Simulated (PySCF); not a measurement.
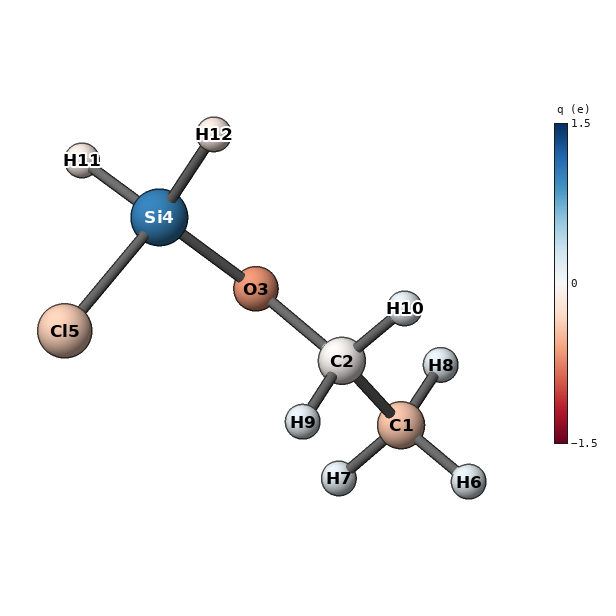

Atoms are coloured by their IAO charges. Computed geometry: PBE0-D3(BJ)/def2-SVP optimisation. No frequency run is at hand to confirm it as a minimum. Method: PBE0/pcSseg-1 in methanol (IEF-PCM) (PySCF 2.14.0).

Give the IAO charges atom by atom.

```json
{"atom": "C1", "value (e)": "−0.42"}
{"atom": "C2", "value (e)": "−0.04"}
{"atom": "O3", "value (e)": "−0.65"}
{"atom": "Si4", "value (e)": "1.01"}
{"atom": "Cl5", "value (e)": "−0.35"}
{"atom": "H6", "value (e)": "0.15"}
{"atom": "H7", "value (e)": "0.14"}
{"atom": "H8", "value (e)": "0.14"}
{"atom": "H9", "value (e)": "0.13"}
{"atom": "H10", "value (e)": "0.13"}
{"atom": "H11", "value (e)": "−0.11"}
{"atom": "H12", "value (e)": "−0.14"}
```

Run time: the PBE0/pcSseg-1 NMR shielding run behind this (12 atoms in its input) took 19 s on one thread (processor not recorded).
